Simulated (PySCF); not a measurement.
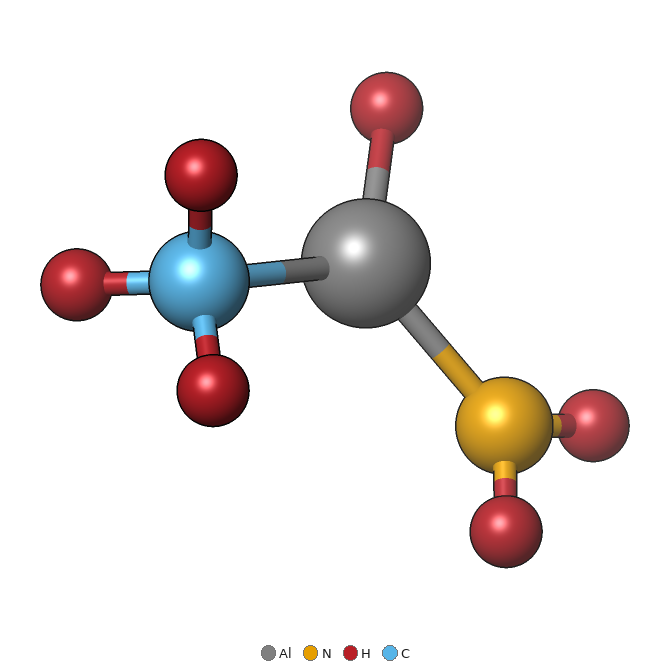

A ball-and-stick model of a molecule.

The computed structure is the end point of a PBE0-D4/def2-TZVP optimisation. No frequency run is at hand to confirm it as a minimum.

Identify the structure.

The molecule is CH₆AlN. Coordination: 1 Al trigonal planar; 1 N trigonal planar; 1 C tetrahedral.

Cost: the PBE0-D4/def2-TZVP run behind this (9 atoms in its input) took 4.3 min on 4 threads of Arm Neoverse V1. The host was shared with other jobs.
